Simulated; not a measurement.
Run report: SiNH3Cl3F, geometry relaxation

System: SiNH3Cl3F.
Method: RKS PBE0-D4/cc-pVDZ.

The input holds or restrains some coordinates. It belongs to a series of runs on one base structure; here: pulled along the bonds that form and break, towards end B.

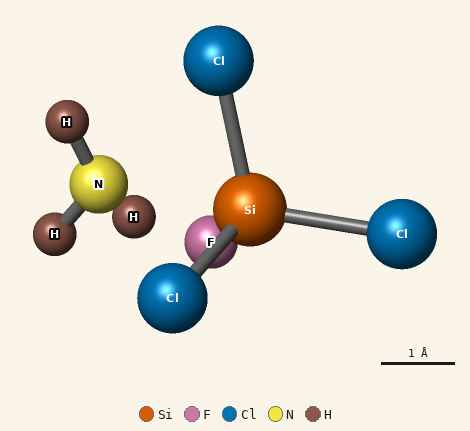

*The starting structure (ball-and-stick view, seen at a tilt).*

### Results in brief

```csv
quantity,value
outcome,converged under the restraints of the input
total energy,−49687.1429 eV
mean-field energy,−49686.8608 eV
"largest force (length of the vector) at the end, held atoms and coordinates included",1.045 eV/Å
hardware,"4 threads of Arm Neoverse V1, 24 GiB of memory available, shared host"
wall time,40 s (CPU time 2.5 min)
peak memory,0.34 GiB
```

### The input
```yaml
crystal:
  periodic: [false, false, false]
  atoms:
    - { symbol: Si, position_ang: [0.0, 0.0, 0.0] }
    - { symbol: F, position_ang: [0.0, 0.0, 1.94] }
    - { symbol: Cl, position_ang: [2.0086, 0.0, -0.7093] }
    - { symbol: Cl, position_ang: [-1.0032, 1.7381, -0.7093] }
    - { symbol: Cl, position_ang: [-1.0032, -1.7381, -0.7093] }
    - { symbol: "N", position_ang: [-2.0118, 0.0, 0.6685] }
    - { symbol: H, position_ang: [-2.7319, -0.6071, 0.1822] }
    - { symbol: H, position_ang: [-2.2977, 0.6071, 1.489] }
    - { symbol: H, position_ang: [-1.1911, 0.0, 1.7191] }
basis:
  gaussian: { orbitals: cc-pVDZ }
hamiltonian:
  xc: pbe0
  dispersion: d4
relax:
  f_tol: 0.15
  max_steps: 25
  restrain:
    - { distance: [0, 5], at: 1.82, k: 30.0 }
    - { distance: [8, 1], at: 0.92, k: 30.0 }
    - { distance: [0, 1], at: 2.79, k: 30.0 }
    - { distance: [8, 5], at: 2.26, k: 30.0 }
```

Launched with:
```bash
dft run input.yaml --threads 4 --pin off --max-ram 5120MiB --backend cpu --events-out ev --progress --plain --runs-dir out
```

### The program's output
```
The last accepted step is kept in [file] (removed where the run ends without a failure and the disk answers)
Engine: dft, aarch64-unknown-linux-gnu
Functional definition: PBE0
  parameter a = 0.25
  parameter kappa = 0.804
  parameter beta = 0.06672455060314922
  exchange = (1 - a)*pbe_x(kappa = kappa, mu = beta*pi^2/3) + a*exact_x
  correlation = pbe_c(beta = beta)
1287 factors; integrals over basis functions are off by at most 3.7e-4 eV
mean field evaluation 1: about -49676.4540 eV, gradient 5.4e1 eV
mean field evaluation 2: about -49635.0213 eV, gradient 1.1e2 eV
mean field evaluation 4: about -49682.1579 eV, gradient 1.2e1 eV
mean field evaluation 8: about -49682.5217 eV, gradient 3.8e-1 eV
mean field evaluation 16: about -49682.5222 eV, gradient 1.1e-4 eV
mean field -49682.52219704 eV, -1825.7990147181 hartree, gradient 3.4e-5 eV, S^2 0.000000; 0 other end points of the search recorded, 0 dependent functions left out
the calculation of the forces begins
reference -49682.52222174 eV, -1825.7990156258 hartree; 42, 42 occupied and 73, 73 virtual orbitals, 1287 factors
relax step   1: F+E_penalty+E_count = -49682.79616445 eV  Δ(F+E_penalty+E_count) = +0.000e0 eV  max|allowed force component| = 4.566e0 eV/Å  E_restraint = 26.34650179 eV  max|allowed force component, restraints' pulls added| = 2.471e1 eV/Å  Δτ_max = 0.0000 Å  (30 SCF iters, accepted)
  distance Si 0 - N 5 = 2.1200 Å
  distance H 8 - F 1 = 1.2114 Å
  distance Si 0 - F 1 = 1.9400 Å
  distance H 8 - N 5 = 1.3332 Å
these checks for a lower state are left out or cut short: starts, cluster_reference, orbital_swaps, neighbouring_geometries, increment
1287 factors; integrals over basis functions are off by at most 5.7e-4 eV
mean field -49682.57212480 eV, -1825.8008495296 hartree, gradient 1.5e-5 eV, S^2 0.000000; 0 other end points of the search recorded, 0 dependent functions left out
[... from here on the field's lines of each further geometry are left out, up to the last ...]
relax step   2: F+E_penalty+E_count = -49682.84507829 eV  Δ(F+E_penalty+E_count) = -4.891e-2 eV  max|allowed force component| = 4.711e0 eV/Å  E_restraint = 12.80831418 eV  max|allowed force component, restraints' pulls added| = 1.760e1 eV/Å  Δτ_max = 0.1946 Å  (37 SCF iters, accepted)
relax step   3: F+E_penalty+E_count = -49683.12463104 eV  Δ(F+E_penalty+E_count) = -2.796e-1 eV  max|allowed force component| = 4.318e0 eV/Å  E_restraint = 4.06130153 eV  max|allowed force component, restraints' pulls added| = 9.604e0 eV/Å  Δτ_max = 0.1948 Å  (37 SCF iters, accepted)
relax step   4: F+E_penalty+E_count = -49684.40306264 eV  Δ(F+E_penalty+E_count) = -1.278e0 eV  max|allowed force component| = 2.203e0 eV/Å  E_restraint = 0.32989779 eV  max|allowed force component, restraints' pulls added| = 2.935e0 eV/Å  Δτ_max = 0.1948 Å  (30 SCF iters, accepted)
relax step   5: F+E_penalty+E_count = -49685.48237615 eV  Δ(F+E_penalty+E_count) = -1.079e0 eV  max|allowed force component| = 1.528e0 eV/Å  E_restraint = 0.01796558 eV  max|allowed force component, restraints' pulls added| = 1.148e0 eV/Å  Δτ_max = 0.1948 Å  (30 SCF iters, accepted)
relax step   6: F+E_penalty+E_count = -49685.98658128 eV  Δ(F+E_penalty+E_count) = -5.042e-1 eV  max|allowed force component| = 1.148e0 eV/Å  E_restraint = 0.03342536 eV  max|allowed force component, restraints' pulls added| = 2.184e0 eV/Å  Δτ_max = 0.1950 Å  (29 SCF iters, accepted)
relax step   7: F+E_penalty+E_count = -49686.32187745 eV  Δ(F+E_penalty+E_count) = -3.353e-1 eV  max|allowed force component| = 1.288e0 eV/Å  E_restraint = 0.03585211 eV  max|allowed force component, restraints' pulls added| = 1.384e0 eV/Å  Δτ_max = 0.1919 Å  (28 SCF iters, accepted)
relax step   8: F+E_penalty+E_count = -49686.54457341 eV  Δ(F+E_penalty+E_count) = -2.227e-1 eV  max|allowed force component| = 1.145e0 eV/Å  E_restraint = 0.03688108 eV  max|allowed force component, restraints' pulls added| = 8.417e-1 eV/Å  Δτ_max = 0.1994 Å  (27 SCF iters, accepted)
relax step   9: F+E_penalty+E_count = -49686.66817341 eV  Δ(F+E_penalty+E_count) = -1.236e-1 eV  max|allowed force component| = 1.372e0 eV/Å  E_restraint = 0.04789786 eV  max|allowed force component, restraints' pulls added| = 9.876e-1 eV/Å  Δτ_max = 0.1946 Å  (28 SCF iters, accepted)
relax step  10: F+E_penalty+E_count = -49686.73935205 eV  Δ(F+E_penalty+E_count) = -7.118e-2 eV  max|allowed force component| = 1.359e0 eV/Å  E_restraint = 0.06126745 eV  max|allowed force component, restraints' pulls added| = 1.622e0 eV/Å  Δτ_max = 0.1711 Å  (28 SCF iters, accepted)
relax step  11: F+E_penalty+E_count = -49686.82887215 eV  Δ(F+E_penalty+E_count) = -8.952e-2 eV  max|allowed force component| = 1.261e0 eV/Å  E_restraint = 0.06696416 eV  max|allowed force component, restraints' pulls added| = 2.084e0 eV/Å  Δτ_max = 0.1948 Å  (28 SCF iters, accepted)
relax step  12: F+E_penalty+E_count = -49686.97534780 eV  Δ(F+E_penalty+E_count) = -1.465e-1 eV  max|allowed force component| = 1.067e0 eV/Å  E_restraint = 0.04816148 eV  max|allowed force component, restraints' pulls added| = 1.286e0 eV/Å  Δτ_max = 0.2000 Å  (27 SCF iters, accepted)
relax step  13: F+E_penalty+E_count = -49687.08306924 eV  Δ(F+E_penalty+E_count) = -1.077e-1 eV  max|allowed force component| = 1.262e0 eV/Å  E_restraint = 0.03991088 eV  max|allowed force component, restraints' pulls added| = 6.454e-1 eV/Å  Δτ_max = 0.1945 Å  (27 SCF iters, accepted)
the calculation of the forces begins
reference -49686.86083106 eV, -1825.9584565777 hartree; 42, 42 occupied and 73, 73 virtual orbitals, 1287 factors
relax step  14: F+E_penalty+E_count = -49687.14291108 eV  Δ(F+E_penalty+E_count) = -5.984e-2 eV  max|allowed force component| = 7.606e-1 eV/Å  E_restraint = 0.02295089 eV  max|allowed force component, restraints' pulls added| = 1.461e-1 eV/Å  Δτ_max = 0.2000 Å  (27 SCF iters, accepted)
  distance Si 0 - N 5 = 1.7830 Å
  distance H 8 - F 1 = 0.9267 Å
  distance Si 0 - F 1 = 2.8005 Å
  distance H 8 - N 5 = 2.2585 Å
1287 factors; integrals over basis functions are off by at most 1.0e-3 eV
mean field evaluation 128: about -49686.8608 eV, gradient 4.4e-5 eV
```

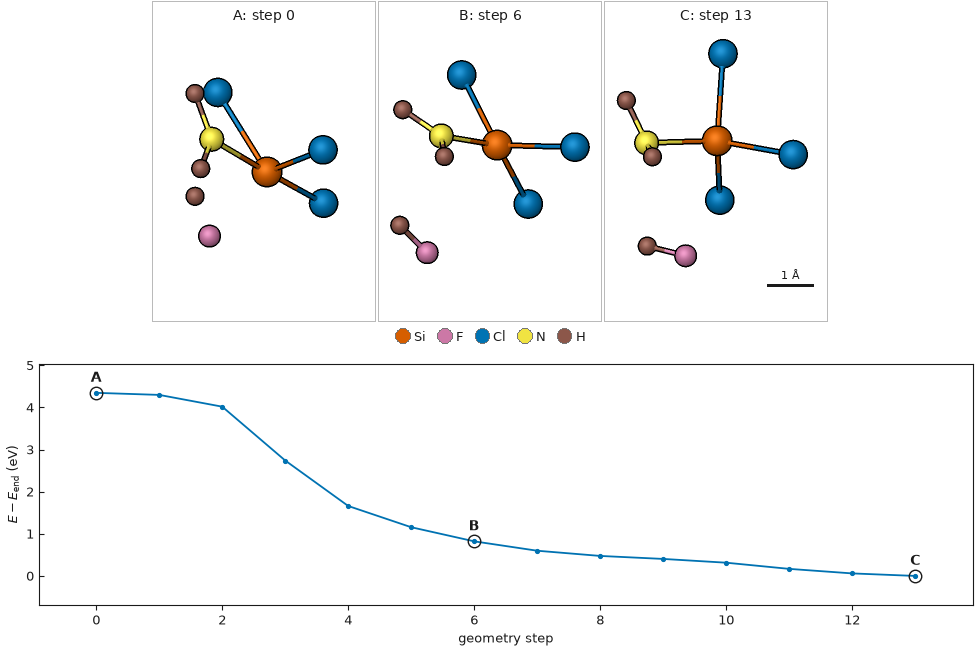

*Frames of the restrained relaxation (ball-and-stick view, seen at a tilt) above the curves, on which the letters mark them (the first geometry is step 0 here and step 1 in the log).*

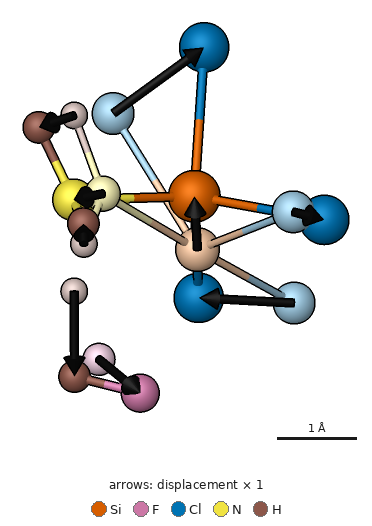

*Start (faint) and end (solid) with the displacements as black arrows, at true length (ball-and-stick view, seen at a tilt). The two geometries are laid on each other by the best rigid fit.*

Cl5 moves most after the best rigid fit: 1.43 Å. By element the largest moves are Cl 1.43 Å, H 1.12 Å, F 1.09 Å, Si 0.74 Å, N 0.55 Å. Distances before and after: Si1–N6 2.120 → 1.783 Å, F2–H9 1.211 → 0.927 Å, Si1–Cl3 2.130 → 2.061 Å, Si1–Cl5 2.128 → 2.072 Å. New bonds form: F2–H9 (1.21 → 0.93 Å). Among the angles that change: Cl3–Si1–N6 178.9° → 113.7°, Cl4–Si1–N6 70.0° → 113.4°, Cl5–Si1–N6 70.0° → 106.1°. After 13 geometry steps the energy has fallen by 4.347 eV. Largest force component: 4.6 eV/Å at the start, 0.76 eV/Å at the end. (Atoms are counted from 1 in the order of the input.)

```
mean field -49686.86080613 eV, -1825.9584556613 hartree, gradient 1.2e-5 eV, S^2 0.000000; 1 other end points of the search recorded, 0 dependent functions left out
the calculation of the forces begins
reference -49686.86083106 eV, -1825.9584565777 hartree; 42, 42 occupied and 73, 73 virtual orbitals, 1287 factors
Total energy: -49687.14293601 eV, -1825.9688237434 hartree
Atom 0 at    -0.606033    -0.094715    -0.381241 Å, force    -0.752619    -0.193831     0.560452 eV/Å
Atom 1 at    -0.132843     1.018333     2.144678 Å, force     0.060226     0.304218     0.188269 eV/Å
Atom 2 at     1.270546    -0.753447     0.159156 Å, force    -0.072106    -0.013099    -0.011988 eV/Å
Atom 3 at    -0.511916     1.886586    -0.932650 Å, force     0.010942    -0.076820     0.025315 eV/Å
Atom 4 at    -1.113601    -1.213672    -2.049638 Å, force    -0.008558     0.006441    -0.014105 eV/Å
Atom 5 at    -1.861655    -0.431412     0.839011 Å, force     0.712864     0.076059    -0.760613 eV/Å
Atom 6 at    -2.603656    -1.011777     0.442419 Å, force     0.092938     0.025853     0.062945 eV/Å
Atom 7 at    -2.279821     0.420957     1.208263 Å, force     0.045585     0.060612     0.003336 eV/Å
Atom 8 at    -0.391322     0.179148     2.440902 Å, force    -0.089271    -0.189432    -0.053610 eV/Å
Dipole moment:    -0.501634    -0.169395     0.350903 e Å
```

### Trajectory as extended XYZ (Å, eV, eV/Å), 14 frames, from step=1 to step=14
```
9
Properties=species:S:1:pos:R:3:forces:R:3 step=1 energy=-49682.79616
Si    0.0000    0.0000    0.0000   -3.6676   0.3465   0.3047
F     0.0000    0.0000    1.9400    1.3376   0.3338  -1.7471
Cl    2.0086    0.0000   -0.7093   -1.4414  -0.0458   0.9773
Cl   -1.0032    1.7381   -0.7093    2.6950   1.4086  -1.3999
Cl   -1.0032   -1.7381   -0.7093    2.4914  -1.1686  -1.3114
N    -2.0118    0.0000    0.6685    0.2640   0.3640   4.5659
H    -2.7319   -0.6071    0.1822    0.9845   0.6959   2.0606
H    -2.2977    0.6071    1.4890   -1.6622   0.5339  -1.9166
H    -1.1911    0.0000    1.7191   -1.0013  -2.4683  -1.5335
9
Properties=species:S:1:pos:R:3:forces:R:3 step=2 energy=-49682.84508
Si   -0.1062    0.0046   -0.1172   -3.1509   0.1848   0.7698
F     0.0004    0.0043    2.0775   -0.9205   0.1699  -1.5261
Cl    1.9779   -0.0007   -0.6954   -1.8095  -0.0288   0.9302
Cl   -0.9745    1.7736   -0.7391    2.3450   1.9738  -1.6517
Cl   -0.9779   -1.7679   -0.7368    2.0076  -1.6611  -1.6516
N    -2.0355    0.0240    0.5795    1.0249   0.9798   4.7105
H    -2.7368   -0.6128    0.1928    0.1585  -0.1248   1.1162
H    -2.3148    0.6067    1.4476   -0.6251  -0.4402  -2.2553
H    -1.0628   -0.0317    1.8620    0.9701  -1.0533  -0.4420
9
Properties=species:S:1:pos:R:3:forces:R:3 step=3 energy=-49683.12463
Si   -0.2200    0.0072   -0.2324   -2.0951   0.1106   1.0339
F    -0.0141    0.0022    2.2130    0.7952   0.1494  -0.2935
Cl    1.9458   -0.0006   -0.6819   -2.2014  -0.0247   0.8208
Cl   -0.9462    1.8082   -0.7658    2.0022   2.7822  -1.9581
Cl   -0.9555   -1.7977   -0.7632    1.4565  -2.3142  -1.9598
N    -2.0551    0.0593    0.4853    0.7827   1.2663   4.3179
H    -2.7425   -0.6242    0.1979   -0.0469  -0.6177   0.7981
H    -2.3110    0.5896    1.4125   -0.0707  -0.8669  -2.5504
H    -0.9318   -0.0438    2.0057   -0.6225  -0.4850  -0.2090
9
Properties=species:S:1:pos:R:3:forces:R:3 step=4 energy=-49684.40306
Si   -0.3726    0.0180   -0.3122   -1.2444   0.2469   0.6754
F     0.0390    0.0004    2.3640    1.9975   0.2165   0.1239
Cl    1.8373   -0.0019   -0.6489   -2.2032  -0.0379   0.7182
Cl   -0.8623    1.9248   -0.8503    1.4606   1.5045  -1.3083
Cl   -0.9029   -1.8872   -0.8487    0.8695  -1.0335  -1.2711
N    -2.0818    0.1101    0.4330    0.5871  -1.1031   1.1401
H    -2.7443   -0.6596    0.2336    0.7910   0.1369   0.6836
H    -2.3028    0.5573    1.3239   -0.2588   0.4576  -0.3874
H    -0.8399   -0.0620    2.1765   -1.9993  -0.3879  -0.3745
9
Properties=species:S:1:pos:R:3:forces:R:3 step=5 energy=-49685.48238
Si   -0.4812    0.0362   -0.3398   -0.7023   0.2163   0.0998
F     0.0947    0.0115    2.3820   -0.0067   0.0749  -0.2149
Cl    1.6648   -0.0063   -0.5731   -1.1483  -0.0501   0.6787
Cl   -0.7266    2.0084   -0.9622    0.4167   0.1213  -0.4840
Cl   -0.8186   -1.9284   -0.9707    0.1629   0.0242  -0.6618
N    -2.0993    0.0806    0.4503    1.5283   0.5916   1.2365
H    -2.6995   -0.7091    0.3209   -0.1865  -0.8745   0.2573
H    -2.3453    0.6225    1.2935    0.0206   0.0869  -0.8999
H    -0.8191   -0.1155    2.2700   -0.0847  -0.1904  -0.0116
9
Properties=species:S:1:pos:R:3:forces:R:3 step=6 energy=-49685.98658
Si   -0.5169    0.0527   -0.3854   -0.9613   0.0312   0.4283
F     0.0952    0.0442    2.3373   -1.1475  -0.3133   0.0703
Cl    1.5865   -0.0121   -0.4540   -0.4273  -0.0544   0.5518
Cl   -0.6854    2.0200   -1.0569   -0.0333  -0.1236  -0.3509
Cl   -0.8161   -1.8912   -1.1193   -0.0851   0.2600  -0.4905
N    -2.0663    0.0471    0.5050    0.9737   0.4579   0.8766
H    -2.6347   -0.7992    0.4812    0.2314   0.1168   0.2264
H    -2.3738    0.7643    1.1999    0.3139  -0.6745  -1.0981
H    -0.8188   -0.2258    2.3631    1.1354   0.2999  -0.2139
9
Properties=species:S:1:pos:R:3:forces:R:3 step=7 energy=-49686.32188
Si   -0.5365    0.0581   -0.3920   -1.0215  -0.0720   0.2985
F     0.1212    0.0366    2.3297   -0.6687  -0.2792   0.3221
Cl    1.5529   -0.0203   -0.2653   -0.4627  -0.0462   0.3183
Cl   -0.7151    1.9840   -1.1688   -0.0359  -0.2582  -0.2556
Cl   -0.8608   -1.8141   -1.2887    0.0313   0.4178  -0.2651
N    -2.0395    0.0336    0.5580    0.6052   0.4533   0.6443
H    -2.5644   -0.8504    0.6446    0.3422   0.7243   0.0241
H    -2.4289    0.8693    1.0675    0.5771  -1.2883  -0.8496
H    -0.7591   -0.2968    2.3861    0.6330   0.3484  -0.2369
9
Properties=species:S:1:pos:R:3:forces:R:3 step=8 energy=-49686.54457
Si   -0.5457    0.0575   -0.3806   -1.1451  -0.1145   0.0477
F     0.1272    0.0487    2.3425   -0.2782  -0.1111   0.5028
Cl    1.5161   -0.0354   -0.1391   -0.2754  -0.0302   0.2250
Cl   -0.7326    1.8965   -1.3127   -0.0405  -0.0575  -0.1308
Cl   -0.8763   -1.6992   -1.4510   -0.0046   0.1839  -0.1440
N    -2.0198    0.0198    0.6087    1.0029   0.3222   0.2407
H    -2.5523   -0.8501    0.6926    0.1700   0.4475  -0.0226
H    -2.4101    0.8572    1.0786    0.3493  -0.8417  -0.4926
H    -0.7368   -0.2949    2.4318    0.2216   0.2014  -0.2261
9
Properties=species:S:1:pos:R:3:forces:R:3 step=9 energy=-49686.66817
Si   -0.5557    0.0452   -0.4027   -1.3006  -0.0622   0.0948
F     0.0918    0.1361    2.3399   -0.3138  -0.1756   0.9320
Cl    1.4689   -0.0654   -0.0177   -0.1602  -0.0581  -0.0529
Cl   -0.7568    1.8293   -1.4318    0.0305   0.0056   0.0238
Cl   -0.9082   -1.6050   -1.6182    0.0263   0.0921   0.0528
N    -1.9566   -0.0099    0.6879    1.3722  -0.5793  -0.5525
H    -2.5562   -0.8315    0.6827    0.0386   0.2291  -0.1337
H    -2.3528    0.8211    1.0995   -0.0692   0.1861   0.0099
H    -0.7046   -0.3199    2.5313    0.3762   0.3623  -0.3741
9
Properties=species:S:1:pos:R:3:forces:R:3 step=10 energy=-49686.73935
Si   -0.5699    0.0262   -0.3805   -1.2265  -0.1396  -0.1417
F     0.1063    0.3062    2.3508   -0.7304  -0.4189   1.0200
Cl    1.4342   -0.1509    0.0370   -0.0352  -0.0984  -0.1005
Cl   -0.7398    1.8147   -1.4119    0.0306   0.0251   0.1379
Cl   -0.9341   -1.5495   -1.6933   -0.0114   0.0519   0.1082
N    -1.9406   -0.0848    0.7445    0.7914  -1.3590  -0.6300
H    -2.6427   -0.8256    0.5477    0.6821   0.8410   0.0153
H    -2.3408    0.7543    1.1289   -0.1300   0.3844   0.0728
H    -0.6030   -0.2905    2.5478    0.6294   0.7135  -0.4820
9
Properties=species:S:1:pos:R:3:forces:R:3 step=11 energy=-49686.82887
Si   -0.5753    0.0040   -0.3846   -1.1743  -0.1862  -0.0499
F     0.0231    0.4817    2.3351   -0.7352  -0.8292   1.0364
Cl    1.4168   -0.2451    0.0448   -0.0367  -0.1080   0.0011
Cl   -0.7160    1.8353   -1.3454    0.0372  -0.0633   0.1427
Cl   -0.9731   -1.5262   -1.7457   -0.0034   0.1262   0.0859
N    -1.9128   -0.1592    0.7758    0.4185  -1.2612  -0.8531
H    -2.6645   -0.8144    0.4658    0.8210   0.8208   0.1825
H    -2.2941    0.6890    1.1693   -0.0440   0.2914   0.0731
H    -0.5345   -0.2651    2.5558    0.7170   1.2095  -0.6186
9
Properties=species:S:1:pos:R:3:forces:R:3 step=12 energy=-49686.97535
Si   -0.5829   -0.0343   -0.3834   -1.0666  -0.1937   0.1280
F    -0.0076    0.6726    2.2840   -0.3957  -0.3338   0.7144
Cl    1.3818   -0.4281    0.0737   -0.0700  -0.0960   0.0240
Cl   -0.6590    1.8674   -1.1928    0.0622  -0.0803   0.1300
Cl   -1.0231   -1.4323   -1.8604   -0.0155   0.0745   0.0089
N    -1.9041   -0.2582    0.7858    0.6562  -0.7226  -0.6960
H    -2.6543   -0.8828    0.4453    0.5303   0.5034   0.1294
H    -2.2866    0.5922    1.1816   -0.0269   0.1816   0.0307
H    -0.4946   -0.0965    2.5372    0.3260   0.6669  -0.4693
9
Properties=species:S:1:pos:R:3:forces:R:3 step=13 energy=-49687.08307
Si   -0.6011   -0.0586   -0.3834   -0.9525  -0.3296   0.2684
F    -0.0669    0.8495    2.2293   -0.1141   0.0281   0.3913
Cl    1.3259   -0.5771    0.1254   -0.0899  -0.0740   0.0185
Cl   -0.5849    1.8916   -1.0591    0.0140  -0.1351   0.0856
Cl   -1.0616   -1.3529   -1.9504    0.0112   0.1628   0.0546
N    -1.9022   -0.3424    0.7984    1.2623   0.2011  -0.4490
H    -2.6388   -0.9412    0.4458   -0.1468  -0.0949  -0.1496
H    -2.2887    0.5138    1.1884    0.0015   0.0233   0.0139
H    -0.4120    0.0174    2.4763    0.0143   0.2183  -0.2338
9
Properties=species:S:1:pos:R:3:forces:R:3 step=14 energy=-49687.14291
Si   -0.6060   -0.0947   -0.3812   -0.7526  -0.1938   0.5605
F    -0.1328    1.0183    2.1447    0.0602   0.3042   0.1883
Cl    1.2705   -0.7534    0.1592   -0.0721  -0.0131  -0.0120
Cl   -0.5119    1.8866   -0.9326    0.0109  -0.0768   0.0253
Cl   -1.1136   -1.2137   -2.0496   -0.0086   0.0064  -0.0141
N    -1.8617   -0.4314    0.8390    0.7129   0.0761  -0.7606
H    -2.6037   -1.0118    0.4424    0.0929   0.0259   0.0629
H    -2.2798    0.4210    1.2083    0.0456   0.0606   0.0033
H    -0.3913    0.1791    2.4409   -0.0893  -0.1894  -0.0536
```
